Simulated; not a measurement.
Geometry relaxation of CsCrN (part 1 of 3)

The run: geometry relaxation of CsCrN (3 atoms in the cell). Method and program: DFT PBE, scalar-relativistic, plane waves, PAW, spin-polarised.

The structure was made by a generator, so it may or may not be a known phase. Figures and captions count atoms from 1; the log counts them from 0 in places.

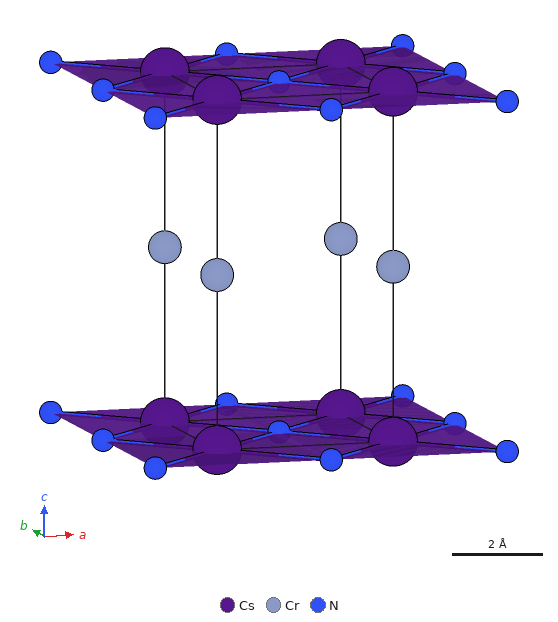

The structure as given in the input (polyhedral view of the cell of the calculation, seen slightly off an axis; polyhedra are completed across the faces of the cell). An atom can appear more than once, as a periodic image.

### Input
```yaml
crystal:
  lattice:
    - [4.0911391943, 0.0, 0.0]
    - [0.0, 4.0911391943, 0.0]
    - [0.0, 0.0, 7.9023668399]
  atoms:
    - { symbol: Cs, position: [0.0, 0.0, 0.0] }
    - { symbol: Cr, position: [0.0, 0.0, 0.5], spin: 5.3 }
    - { symbol: "N", position: [0.5, 0.5, 0.0], spin: -2.06 }
basis:
  ecutwfc: 420
kpoints:
  mp_grid: { grid: [12, 12, 6] }
hamiltonian:
  xc: pbe
scf:
  occupations: { method: gaussian, width: 0.1 }
output:
  forces: true
  stress: true
  eigenvalues: true
  populations: true
  write_density: true
  write_potential: true
  elf: true
  volumetric_format: npy
magnetization:
  spin_polarized: true
relax:
  adjacent_minimum: "off"
  f_tol: 0.01
  max_steps: 80
  cell: { stress_tol: 0.05 }
```

Run on 1 thread of Intel Xeon @ 2.80GHz (Skylake/Cascade Lake), 24 GiB of memory available, shared host.

Launch command:
```bash
dft run input.yaml --threads 1 --pin off --max-ram 2560MiB --backend cpu --events-out ev --progress --plain --runs-dir out
```

### What the program printed
```
Engine: dft, x86_64-unknown-linux-gnu
Pseudopotentials: kind: paw
Pseudopotential: Cs, paw, valence charge 9, recommended cutoff 420 eV (normal), Cs.paw
Pseudopotential: Cr, paw, valence charge 14, recommended cutoff 420 eV (normal), Cr.paw
Pseudopotential: N, paw, valence charge 5, recommended cutoff 420 eV (normal), N.paw
Functional definition: PBE
  parameter kappa = 0.804
  parameter beta = 0.06672455060314922
  exchange = pbe_x(kappa = kappa, mu = beta*pi^2/3)
  correlation = pbe_c(beta = beta)
Crystal: 3 atoms, lattice volume = 132.265 Å³
Basis set: ecut = 420 eV, 2603 PW (Γ), exchange–correlation on 60×60×108 points (8 copies of the dense FFT grid, shifted against one another)
Bands: 22, of which v1, the nominal top of the filled ones, is band 14 counted from 1 (13 counted from 0)
Symmetry: 16 space group operations
Space group: P4/mmm (ITA 123), of the structure as read, at distance tolerance 5.1e-5 Å
Magnetic group: BNS 123.339 (UNI 999), of the structure as read, at distance tolerance 5.1e-5 Å
k-points: 112 of 864
Non-local potential: Cs, projectors of the file, l = 0: 3, l = 1: 2, l = 2: 2, l = 3: 2
Non-local potential: Cr, projectors of the file, l = 0: 3, l = 1: 2, l = 2: 3, l = 3: 1
Non-local potential: N, projectors of the file, l = 0: 2, l = 1: 2, l = 2: 1
PAW form: soft (Blöchl's): semilocal exchange-correlation on the pseudo side does not see the compensation charge
PAW one-centre angular grid: Cs, 194 points (default); XC on 64 Gauss nodes
PAW one-centre angular grid: Cr, 590 points (default); XC on 64 Gauss nodes
PAW one-centre angular grid: N, 110 points (default); XC on 64 Gauss nodes
Initial density: superposition of atomic densities (chi_scale 0.1, normalization cell, long waves kept (reshape's long-wave potential 0.03 eV rms))
Starting moments: Σ|m| = 7.36 μB on 2 of 3 sites
Initial wavefunctions: pseudopotential atomic-orbital guess
Functional: x = pbe(κ = 0.804, μ = 0.2195149727645171), c = pbe(β = 0.06672455060314922)
SCF iter   1: F=—  HF=-9425.837620 eV  |F-HF|=—  |Δ(HF+E_count)|=         —  Δρ=1.42e-2 (↑1.19e-2 ↓1.42e-2)  dr2=1.64e0  dr2_m=2.93e-2  M=3.374 μB ∫|m|=7.184 μB  β_m=0.30  ethr=3.10e-3  ⟨swp⟩=6.8  Hψ=25739  notcnv=0
Mixer restart at iter 1: flushing history
preconditioner: auto → Kerker (q_TF=auto, 2.106 Å⁻¹)  [metal: Δε(μ)=0.006 eV  Ē_g=7.680 eV  σ=0.100 eV  W_gap=0.03  n_scr=16 (ndim 8)  ℏωp=13.3 eV  f_vac=0.028  D(μ)=2.57/eV (n_scr^D=16)]
spin=Collinear: Kerker preconditioning applied to the charge; magnetization (m = ρ↑ − ρ↓) channel mixes plain (no charge-response kernel on spin).
SCF iter   2: F=—  HF=-9425.679799 eV  |F-HF|=—  |Δ(HF+E_count)|=   1.58e-1  Δρ=8.84e-3 (↑8.84e-3 ↓8.40e-3)  dr2=1.20e0  dr2_m=1.73e-2  M=3.425 μB ∫|m|=7.154 μB  β_m=0.59  ethr=3.10e-3  ⟨swp⟩=2.0  Hψ=7589  notcnv=0  defer=189
SCF iter   3: F=—  HF=-9425.740695 eV  |F-HF|=—  |Δ(HF+E_count)|=   6.09e-2  Δρ=5.33e-3 (↑5.33e-3 ↓3.59e-3)  dr2=8.11e-1  dr2_m=4.91e-3  M=3.463 μB ∫|m|=7.131 μB  β_m=0.80  ethr=3.10e-3  ⟨swp⟩=2.4  Hψ=7114  notcnv=0  defer=339
SCF iter   4: F=—  HF=-9425.495689 eV  |F-HF|=—  |Δ(HF+E_count)|=   2.45e-1  Δρ=1.18e-2 (↑1.18e-2 ↓1.99e-3)  dr2=2.94e-1  dr2_m=3.85e-2  M=3.229 μB ∫|m|=7.459 μB  β_m=0.87  ethr=2.90e-3  ⟨swp⟩=3.2  Hψ=9177  notcnv=0  defer=345
SCF iter   5: F=—  HF=-9425.636031 eV  |F-HF|=—  |Δ(HF+E_count)|=         —  Δρ=6.27e-3 (↑6.27e-3 ↓2.08e-3)  dr2=8.45e-2  dr2_m=1.62e-2  M=3.171 μB ∫|m|=7.470 μB  β_m=0.87  ethr=1.05e-3  ⟨swp⟩=2.5  Hψ=8963  notcnv=0  defer=344
Mixer restart at iter 5: flushing history
SCF iter   6: F=—  HF=-9425.627339 eV  |F-HF|=—  |Δ(HF+E_count)|=   8.69e-3  Δρ=4.13e-3 (↑4.13e-3 ↓2.39e-3)  dr2=5.99e-2  dr2_m=5.40e-3  M=3.217 μB ∫|m|=7.510 μB  β_m=0.81  ethr=3.02e-4  ⟨swp⟩=2.0  Hψ=10234  notcnv=0  defer=345
SCF iter   7: F=—  HF=-9425.619145 eV  |F-HF|=—  |Δ(HF+E_count)|=   8.19e-3  Δρ=3.29e-3 (↑3.29e-3 ↓1.00e-3)  dr2=1.29e-2  dr2_m=3.16e-3  M=3.232 μB ∫|m|=7.428 μB  β_m=0.69  ethr=2.14e-4  ⟨swp⟩=2.1  Hψ=8668  notcnv=0  defer=338
SCF iter   8: F=—  HF=-9425.624775 eV  |F-HF|=—  |Δ(HF+E_count)|=   5.63e-3  Δρ=1.94e-3 (↑1.94e-3 ↓5.65e-4)  dr2=5.46e-3  dr2_m=1.46e-3  M=3.252 μB ∫|m|=7.418 μB  β_m=0.85  ethr=4.59e-5  ⟨swp⟩=2.1  Hψ=8028  notcnv=0  defer=333
SCF iter   9: F=—  HF=-9425.625647 eV  |F-HF|=—  |Δ(HF+E_count)|=   8.71e-4  Δρ=8.97e-4 (↑8.97e-4 ↓1.73e-4)  dr2=1.91e-3  dr2_m=2.36e-4  M=3.254 μB ∫|m|=7.424 μB  β_m=0.92  ethr=1.95e-5  ⟨swp⟩=1.7  Hψ=5299  notcnv=0  defer=332
SCF iter  10: F=—  HF=-9425.626105 eV  |F-HF|=—  |Δ(HF+E_count)|=   4.58e-4  Δρ=1.63e-4 (↑1.63e-4 ↓1.08e-4)  dr2=2.05e-4  dr2_m=2.85e-6  M=3.253 μB ∫|m|=7.438 μB  β_m=0.96  ethr=6.83e-6  ⟨swp⟩=2.0  Hψ=6042  notcnv=0  defer=333
SCF iter  11: F=—  HF=-9425.626293 eV  |F-HF|=—  |Δ(HF+E_count)|=   1.88e-4  Δρ=3.55e-5 (↑3.55e-5 ↓2.87e-5)  dr2=1.89e-5  dr2_m=4.23e-7  M=3.256 μB ∫|m|=7.439 μB  β_m=0.98  ethr=7.33e-7  ⟨swp⟩=2.1  Hψ=6470  notcnv=0  defer=331
SCF iter  12: F=—  HF=-9425.626313 eV  |F-HF|=—  |Δ(HF+E_count)|=   1.97e-5  Δρ=3.18e-5 (↑3.18e-5 ↓6.76e-6)  dr2=2.61e-6  dr2_m=2.77e-7  M=3.255 μB ∫|m|=7.440 μB  β_m=0.99  ethr=6.74e-8  ⟨swp⟩=2.2  Hψ=6493  notcnv=0  defer=331
SCF iter  13: F=—  HF=-9425.626314 eV  |F-HF|=—  |Δ(HF+E_count)|=   1.42e-6  Δρ=4.03e-6 (↑4.03e-6 ↓2.39e-6)  dr2=6.26e-8  dr2_m=5.33e-9  M=3.255 μB ∫|m|=7.440 μB  β_m=1.00  ethr=9.31e-9  ⟨swp⟩=2.0  Hψ=5926  notcnv=0  defer=331
SCF iter  14: F=-9425.626315 eV  HF=-9425.626315 eV  |F-HF|=2.16e-8  |Δ(HF+E_count)|=   1.59e-7  Δρ=2.45e-6 (↑2.45e-6 ↓1.19e-6)  dr2=2.16e-8  dr2_m=1.26e-9  M=3.255 μB ∫|m|=7.440 μB  ethr=2.24e-10  ⟨swp⟩=10.5  Hψ=32869  notcnv=0
SCF 1 converged in 14 iterations: F = -9425.626315 eV  dr2 = 2.16e-8
  greatest PAW one-centre occupation: 1.000 electrons in one spin orbital (limit 2), on the Cr atom at site 1 (counted from 0), in its partial waves of l = 0
relax step   1: F+E_penalty+E_count = -9425.62631466 eV  Δ(F+E_penalty+E_count) = +0.000e0 eV  max|allowed force component| = 1.204e-28 eV/Å  Δτ_max = 0.0000 Å  P = +0.134 GPa  Ω = 132.265 Å³  (14 SCF iters, dr2 threshold 1.00e-7 eV, accepted)
Crystal: 3 atoms, lattice volume = 133.063 Å³
Basis set: ecut = 420 eV, 2619 PW (Γ), exchange–correlation on 60×60×108 points (8 copies of the dense FFT grid, shifted against one another)
Initial density: handed on by an earlier stage of this run
Starting moments: Σ|m| = 7.36 μB on 2 of 3 sites; this step starts from the density that it was given
Initial wavefunctions: those handed on with the density
iter 1 solved again at ethr=1.33e-6 eV; its pass at ethr=3.10e-3 eV (dr2=3.72e-4 eV) is discarded
SCF iter   1: F=—  HF=-9425.626507 eV  |F-HF|=—  |Δ(HF+E_count)|=         —  Δρ=3.86e-4 (↑3.86e-4 ↓2.19e-4)  dr2=3.95e-4  dr2_m=9.58e-5  M=3.257 μB ∫|m|=7.453 μB  β_m=0.65  ethr=1.33e-6  ⟨swp⟩=2.5  Hψ=26187  notcnv=0
preconditioner: auto → Kerker (q_TF=auto, 1.801 Å⁻¹)  [metal: Δε(μ)=0.008 eV  Ē_g=7.758 eV  σ=0.100 eV  W_gap=0.04  n_scr=16 (ndim 8)  ℏωp=13.7 eV  f_vac=0.125  D(μ)=2.20/eV (n_scr^D=16)]
spin=Collinear: Kerker preconditioning applied to the charge; magnetization (m = ρ↑ − ρ↓) channel mixes plain (no charge-response kernel on spin).
SCF iter   2: F=—  HF=-9425.626559 eV  |F-HF|=—  |Δ(HF+E_count)|=   5.18e-5  Δρ=1.07e-4 (↑1.07e-4 ↓1.04e-4)  dr2=1.07e-4  dr2_m=7.89e-6  M=3.259 μB ∫|m|=7.452 μB  β_m=0.56  ethr=1.33e-6  ⟨swp⟩=2.0  Hψ=6238  notcnv=0
SCF iter   3: F=—  HF=-9425.626546 eV  |F-HF|=—  |Δ(HF+E_count)|=   1.30e-5  Δρ=6.86e-5 (↑6.86e-5 ↓3.05e-5)  dr2=1.87e-5  dr2_m=1.95e-6  M=3.262 μB ∫|m|=7.450 μB  β_m=0.69  ethr=3.83e-7  ⟨swp⟩=1.1  Hψ=4966  notcnv=0
SCF iter   4: F=—  HF=-9425.626551 eV  |F-HF|=—  |Δ(HF+E_count)|=   4.38e-6  Δρ=6.00e-5 (↑6.00e-5 ↓3.18e-5)  dr2=3.53e-6  dr2_m=1.88e-6  M=3.263 μB ∫|m|=7.449 μB  β_m=0.74  ethr=6.69e-8  ⟨swp⟩=2.0  Hψ=6700  notcnv=0
SCF iter   5: F=—  HF=-9425.626551 eV  |F-HF|=—  |Δ(HF+E_count)|=   5.79e-7  Δρ=2.08e-5 (↑2.08e-5 ↓9.84e-6)  dr2=5.36e-7  dr2_m=2.09e-7  M=3.263 μB ∫|m|=7.449 μB  β_m=0.73  ethr=1.26e-8  ⟨swp⟩=2.0  Hψ=8001  notcnv=0
SCF iter   6: F=—  HF=-9425.626551 eV  |F-HF|=—  |Δ(HF+E_count)|=   3.31e-8  Δρ=6.27e-6 (↑6.27e-6 ↓3.32e-6)  dr2=9.81e-8  dr2_m=1.22e-8  M=3.263 μB ∫|m|=7.449 μB  β_m=0.86  ethr=1.92e-9  ⟨swp⟩=2.2  Hψ=7019  notcnv=0
SCF iter   7: F=—  HF=-9425.626551 eV  |F-HF|=—  |Δ(HF+E_count)|=   8.69e-8  Δρ=1.99e-6 (↑1.99e-6 ↓9.84e-7)  dr2=1.29e-8  dr2_m=1.20e-9  M=3.263 μB ∫|m|=7.449 μB  β_m=0.93  ethr=3.50e-10  ⟨swp⟩=2.1  Hψ=6990  notcnv=0
SCF iter   8: F=-9425.626551 eV  HF=-9425.626551 eV  |F-HF|=1.44e-8  |Δ(HF+E_count)|=   2.64e-8  Δρ=2.03e-6 (↑2.03e-6 ↓3.64e-7)  dr2=1.75e-8  dr2_m=1.02e-9  M=3.263 μB ∫|m|=7.449 μB  ethr=4.59e-11  ⟨swp⟩=4.9  Hψ=23068  notcnv=0
SCF 2 converged in 8 iterations: F = -9425.626551 eV  dr2 = 1.75e-8
relax step   2: F+E_penalty+E_count = -9425.62655122 eV  Δ(F+E_penalty+E_count) = -2.366e-4 eV  max|allowed force component| = 2.111e-30 eV/Å  Δτ_max = 0.0000 Å  P = +0.073 GPa  Ω = 133.063 Å³  energy of the carried Pulay correction = -3.880e-4 eV  (8 SCF iters, dr2 threshold 7.93e-8 eV, accepted)
Crystal: 3 atoms, lattice volume = 133.962 Å³
Basis set: ecut = 420 eV, 2635 PW (Γ), exchange–correlation on 60×60×108 points (8 copies of the dense FFT grid, shifted against one another)
iter 1 solved again at ethr=1.68e-6 eV; its pass at ethr=3.10e-3 eV (dr2=4.72e-4 eV) is discarded
SCF iter   1: F=—  HF=-9425.626330 eV  |F-HF|=—  |Δ(HF+E_count)|=         —  Δρ=4.19e-4 (↑4.19e-4 ↓2.35e-4)  dr2=4.90e-4  dr2_m=1.13e-4  M=3.264 μB ∫|m|=7.464 μB  β_m=0.65  ethr=1.68e-6  ⟨swp⟩=2.3  Hψ=26271  notcnv=0
preconditioner: auto → Kerker (q_TF=auto, 1.799 Å⁻¹)  [metal: Δε(μ)=0.013 eV  Ē_g=7.755 eV  σ=0.100 eV  W_gap=0.07  n_scr=16 (ndim 8)  ℏωp=13.6 eV  f_vac=0.128  D(μ)=2.24/eV (n_scr^D=16)]
spin=Collinear: Kerker preconditioning applied to the charge; magnetization (m = ρ↑ − ρ↓) channel mixes plain (no charge-response kernel on spin).
SCF iter   2: F=—  HF=-9425.626378 eV  |F-HF|=—  |Δ(HF+E_count)|=   4.74e-5  Δρ=1.13e-4 (↑1.12e-4 ↓1.13e-4)  dr2=1.35e-4  dr2_m=8.89e-6  M=3.267 μB ∫|m|=7.462 μB  β_m=0.56  ethr=1.68e-6  ⟨swp⟩=2.1  Hψ=6103  notcnv=0
SCF iter   3: F=—  HF=-9425.626361 eV  |F-HF|=—  |Δ(HF+E_count)|=   1.66e-5  Δρ=7.66e-5 (↑7.66e-5 ↓3.31e-5)  dr2=2.29e-5  dr2_m=2.51e-6  M=3.269 μB ∫|m|=7.460 μB  β_m=0.69  ethr=4.83e-7  ⟨swp⟩=1.1  Hψ=4948  notcnv=0
SCF iter   4: F=—  HF=-9425.626366 eV  |F-HF|=—  |Δ(HF+E_count)|=   4.91e-6  Δρ=6.18e-5 (↑6.18e-5 ↓3.39e-5)  dr2=3.94e-6  dr2_m=2.03e-6  M=3.270 μB ∫|m|=7.459 μB  β_m=0.76  ethr=8.19e-8  ⟨swp⟩=2.0  Hψ=6783  notcnv=0
SCF iter   5: F=—  HF=-9425.626367 eV  |F-HF|=—  |Δ(HF+E_count)|=   8.48e-7  Δρ=2.52e-5 (↑2.52e-5 ↓8.93e-6)  dr2=8.56e-7  dr2_m=2.44e-7  M=3.270 μB ∫|m|=7.459 μB  β_m=0.71  ethr=1.41e-8  ⟨swp⟩=2.0  Hψ=8030  notcnv=0
SCF iter   6: F=—  HF=-9425.626367 eV  |F-HF|=—  |Δ(HF+E_count)|=   1.69e-7  Δρ=5.78e-6 (↑5.78e-6 ↓3.47e-6)  dr2=9.39e-8  dr2_m=1.03e-8  M=3.270 μB ∫|m|=7.459 μB  β_m=0.86  ethr=3.06e-9  ⟨swp⟩=2.1  Hψ=6766  notcnv=0
SCF iter   7: F=—  HF=-9425.626367 eV  |F-HF|=—  |Δ(HF+E_count)|=   8.68e-8  Δρ=2.34e-6 (↑2.34e-6 ↓9.31e-7)  dr2=1.68e-8  dr2_m=1.68e-9  M=3.270 μB ∫|m|=7.459 μB  β_m=0.93  ethr=3.35e-10  ⟨swp⟩=2.2  Hψ=7082  notcnv=0
SCF iter   8: F=-9425.626367 eV  HF=-9425.626367 eV  |F-HF|=7.35e-9  |Δ(HF+E_count)|=   2.47e-8  Δρ=1.58e-6 (↑1.58e-6 ↓3.61e-7)  dr2=1.02e-8  dr2_m=5.86e-10  M=3.270 μB ∫|m|=7.459 μB  ethr=5.98e-11  ⟨swp⟩=4.8  Hψ=23354  notcnv=0
SCF 3 converged in 8 iterations: F = -9425.626367 eV  dr2 = 1.02e-8
relax step   3: F+E_penalty+E_count = -9425.62636672 eV  Δ(F+E_penalty+E_count) = +1.845e-4 eV  max|allowed force component| = 1.671e-29 eV/Å  Δτ_max = 0.0000 Å  P = +0.014 GPa  Ω = 133.962 Å³  energy of the carried Pulay correction = -8.151e-4 eV  (8 SCF iters, dr2 threshold 1.87e-8 eV, accepted)
Crystal: 3 atoms, lattice volume = 134.187 Å³
iter 1 solved again at ethr=1.20e-7 eV; its pass at ethr=3.10e-3 eV (dr2=3.36e-5 eV) is discarded
```

Run time: the PBE cell relaxation behind this (3 atoms in its input) took 3.5 min of wall time on one thread of Intel Xeon at 2.8 GHz (Skylake/Cascade Lake). The machine was shared, and the program was a development build.
